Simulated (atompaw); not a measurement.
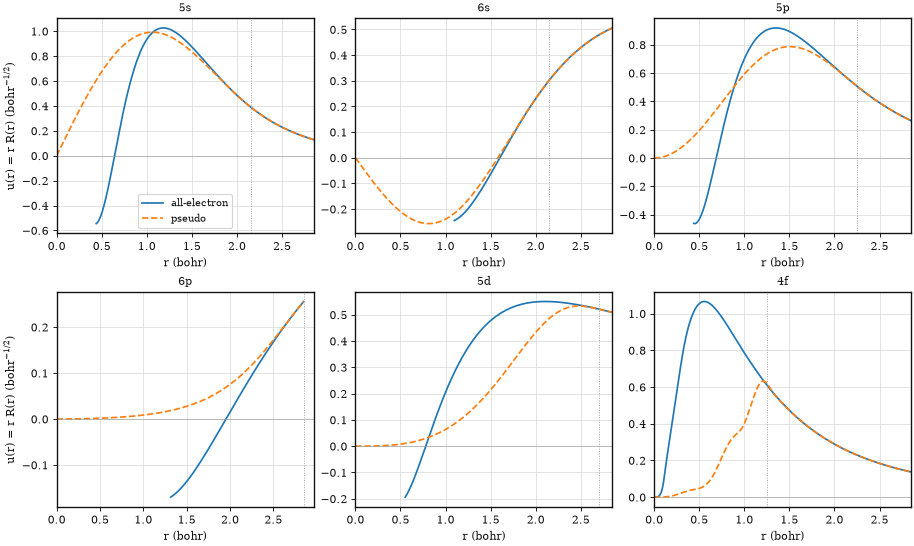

Figure 1. Partial waves u(r) = r R(r), all-electron (solid) and pseudo (dashed). Dotted lines mark the matching radii. The innermost oscillations of some all-electron curves aren't drawn. Pseudo-waves: 5s has no node; 6s has a node at about 1.6 bohr; 5p has no node; 6p has no node; 5d has no node; 4f has no node. A node in 6s is allowed, since a lower shell of the same l is also in the valence. 6p has no node although a lower shell of the same l is in the valence; a PAW or ultrasoft set allows that, since orthogonality runs through the overlap operator. In the spherical-Bessel test 4f stands at −0.221 Ry at the top cutoff of 400 Ry, still falling, against −0.249 Ry all-electron. So the potential is too hard for plane waves up to 400 Ry. No cutoff can be given, and the search for ghost states has no verdict.

Tb: pseudopotential generation

Terbium (Tb, Z = 65), core [Kr] 4d10, reference valence 4f9 5s2 5p6 5d0 6s1.75 6p0.25, valence charge 19. Computed at this level: PAW (atompaw) potential, PBE, scalar-relativistic, made with atompaw 4.2.0.5.

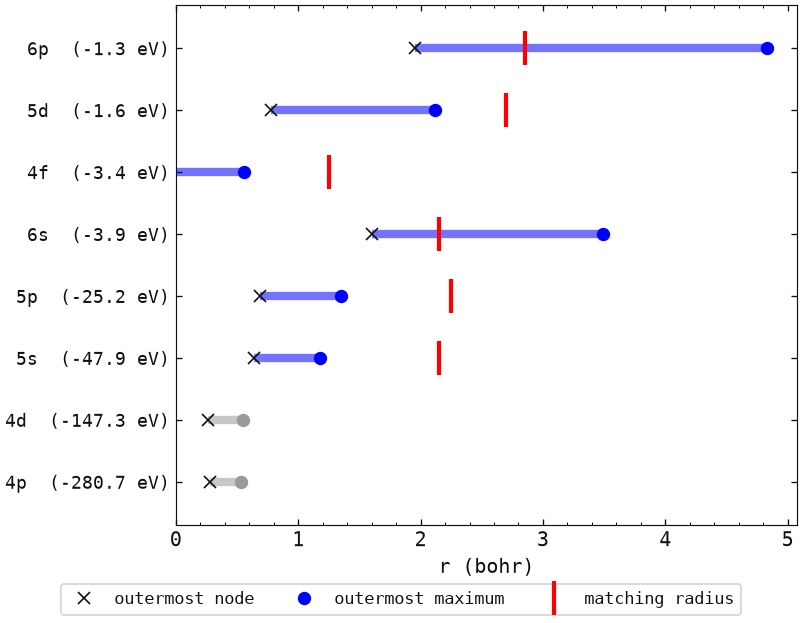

Figure 2. Outer shells of the all-electron reference atom: each bar runs from the outermost node (or the nucleus) to the outermost maximum of u(r); the tick is the radius chosen for the pseudo-wave. Shells without a tick have no pseudo-wave of their own. Levels, nodes and maxima are from ld1.x, scalar-relativistic.

- Radii against the shells: 5s: 2.15 bohr, outside the maximum; 5p: 2.25 bohr, outside the maximum; 6s: 2.15 bohr, between node and maximum; 4f: 1.25 bohr, outside the maximum; 5d: 2.70 bohr, outside the maximum; 6p: 2.85 bohr, between node and maximum.

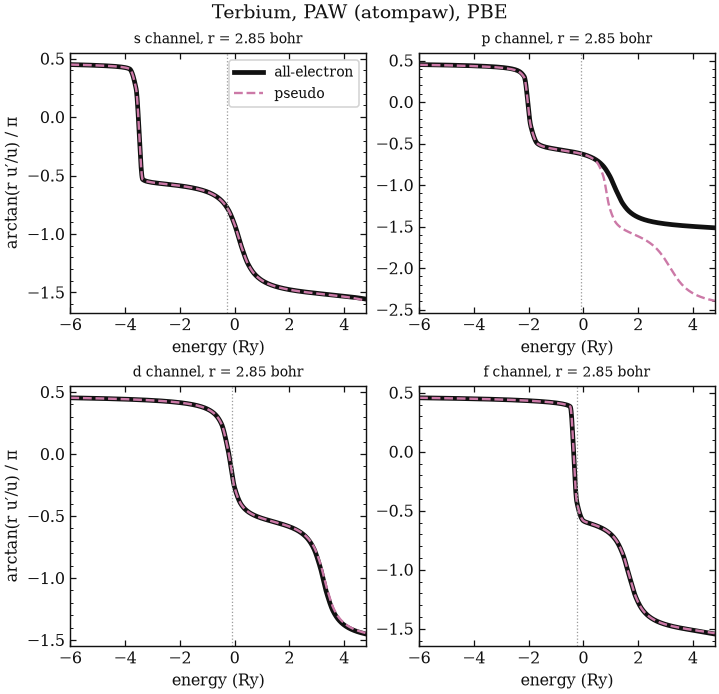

Figure 3. Unwrapped phase arctan(r u′/u) in units of π against energy, all-electron (solid) and pseudo (dashed); the pseudo phase is matched to the all-electron one at the reference energy. Here u = r R(r). A near-vertical step is a level narrower than the spacing of the points behind the curves. The dotted line marks the reference energy of the channel.

- First channel to depart above its reference energy: the p channel: its phase error passes 0.05 rad 0.5 Ry above its reference energy, against 3.0 Ry for d.
- Range over which the phases agree within 0.05 rad: s: up to about 4.8 Ry; p: up to about 0.4 Ry; d: up to about 2.9 Ry; f: over the whole range drawn.

Input and output of the run follow.

**The input**
```
Tb 65
GGA-PBE scalarrelativistic loggrid 2001 logderivrange -6 5 276
6 6 5 4 0 0
6 0 1.75
6 1 0.25
5 2 0
4 3 9
0 0 0
c
c
c
c
v
v
c
c
c
v
v
c
c
v
v
3
2.85 2.30 2.60 2.75
n
n
y
0.25
n
y
2.45
n
custom polynom2 7 10 vanderbiltortho sinc
4 0 troulliermartins
2.15
2.15
2.25
2.85
2.70
2.70
1.25
1.25
```

The lines that ask for output files, and the closing END, are left off the end of the input.

Run as:
```bash
atompaw < Tb.input > Tb.log
```

**The program's output**
```
 Completed calculations for Tb (AE)

 Exchange-correlation type: GGA, Perdew-Burke-Ernzerhof

 Radial integration grid is logarithmic
 r0 =   1.0423744E-04 h =   6.7754336E-03   n =      2001 rmax =   8.0000000E+01

 Scalar relativistic calculation

 AEatom converged in 194 iterations
   nz     =  65.00
   delta  =       6.486433921410E-15

 All Electron Orbital energies:
  n  l      occupancy      energy
  1  0      2.0000000E+00 -3.8118329E+03
  2  0      2.0000000E+00 -6.3189744E+02
  3  0      2.0000000E+00 -1.4017148E+02
  4  0      2.0000000E+00 -2.7782187E+01
  5  0      2.0000000E+00 -3.5176932E+00
  6  0      1.7500000E+00 -2.8780335E-01
  2  1      6.0000000E+00 -5.6145505E+02
  3  1      6.0000000E+00 -1.1845156E+02
  4  1      6.0000000E+00 -2.0633081E+01
  5  1      6.0000000E+00 -1.8523952E+00
  6  1      2.5000000E-01 -9.8678343E-02
  3  2      1.0000000E+01 -9.0170618E+01
  4  2      1.0000000E+01 -1.0824961E+01
  5  2      0.0000000E+00 -1.1526776E-01
  4  3      9.0000000E+00 -2.4943729E-01

 Total energy
   Total                    :   -23417.83513925995794

 ---
 Completed calculations for Tb (SC)

 Exchange-correlation type: GGA, Perdew-Burke-Ernzerhof

 Radial integration grid is logarithmic
 r0 =   1.0423744E-04 h =   6.7754336E-03   n =      2001 rmax =   8.0000000E+01

 Scalar relativistic calculation

 SCatom converged in   4 iterations
   nz     =  65.00
   delta  =       1.584265215248E-14

 Valence Electron Orbital energies:
  n  l      occupancy      energy
   5  0      2.0000000E+00 -3.5176932E+00
   6  0      1.7500000E+00 -2.8780335E-01
   5  1      6.0000000E+00 -1.8523952E+00
   6  1      2.5000000E-01 -9.8678343E-02
   5  2      0.0000000E+00 -1.1526776E-01
   4  3      9.0000000E+00 -2.4943728E-01

 Total energy
   Total                    :   -23417.83513925855004
   Valence                  :     -728.41146139290299

 PAW parameters:
       lmax =            3
         rc =    2.8533053461695808
        irc =         1509
   rc_shape =    2.3127357099681336
    rc_vloc =    2.6127259269756884
    rc_core =    2.7582589520982159
   Vloc: Norm-conserving Troullier-Martins with l= 4;e=   0.0000E+00
   Projector type: improved polynomial pseudization + Vanderbilt ortho.
   Sinc^2 compensation charge shape zeroed at   2.3127E+00

 Number of basis functions     8
 No.   n  nodes  l      Energy         Cp coeff         Occ
  1    5    4    0   -0.3517693E+01  0.6171715E+01  0.2000000E+01
  2    6    5    0   -0.2878034E+00  0.4425581E+02  0.1750000E+01
  3    5    3    1   -0.1852395E+01  0.4079985E+01  0.6000000E+01
  4    6    4    1   -0.9867834E-01  0.1884192E+02  0.2500000E+00
  5    5    2    2   -0.1152678E+00 -0.1614840E+03  0.0000000E+00
  6  999    3    2    0.2500000E+00 -0.1295541E+02  0.0000000E+00
  7    4    0    3   -0.2494373E+00 -0.2322138E+01  0.9000000E+01
  8  999    1    3    0.2450000E+01  0.1594156E+02  0.0000000E+00

 Eigenvalues of overlap operator (in the basis of projectors):
    1        4.81551485E-01
    2        7.09654289E-01
    3        7.14948660E-01
    4        3.95411745E+01
    5        5.77892388E+01
    6        2.31617186E+02
    7        3.20136676E+04
    8        3.20627807E+04

 Orbital leakage outside PAW augmentation regions
   orb  is_core?  %out_of_sphere
   1 0    T           0.00
   2 0    T           0.00
   3 0    T           0.00
   4 0    T           0.00
   5 0    F           0.49
   6 0    F          81.89
   2 1    T           0.00
   3 1    T           0.00
   4 1    T           0.00
   5 1    F           2.90
   6 1    F          95.56
   3 2    T           0.00
   4 2    T           0.00
   5 2    F          52.94
   4 3    F           1.31

 Summary of PAW energies
   Total valence energy     :   -728.41128674673769
   Smooth energy            :     35.08620689900221
   One center               :   -763.49749364573995
   Smooth kinetic           :     40.48293286886941
   Vloc energy              :     -3.78019033481176
   Smooth exch-corr         :    -11.03638788411003
   One-center xc            :   -500.67739682652763
```

**Key numbers**

- outcome: generated; 4f isn't converged at 400 Ry in the Bessel test
- lowest eigenvalue of the overlap operator S in a Bessel basis (separate test): 0.49 (p channel)
- overlap eigenvalues printed by atompaw (projector basis): 0.482, 0.71, 0.715, 39.5, 57.8, 232, 3.2e+04, 3.21e+04
- share of each valence orbital outside the PAW sphere: 5s 0 %, 6s 82 %, 5p 3 %, 6p 96 %, 5d 53 %, 4f 1 %
- range over which the phases arctan(r u′/u) at the test radius agree within 0.05 rad (a looser test near the poles than one of phase shifts): s: up to about 4.8 Ry; p: up to about 0.4 Ry; d: up to about 2.9 Ry; f: over the whole range computed
- valence energy, all-electron and PAW: −728.4115 and −728.4113 Ry
- hardware: 1 CPU thread, shared host
- wall time: 98 s

**Remarks**

The scattering phases part by more than π/2 and stay apart in p from about 3.1 Ry: a level there is either far displaced or one that only the pseudo-atom has. In the spherical-Bessel test 4f stands at −0.221 Ry at the top cutoff of 400 Ry, still falling, against −0.249 Ry all-electron. So the potential is too hard for plane waves up to 400 Ry. No cutoff can be given, and the search for ghost states has no verdict.
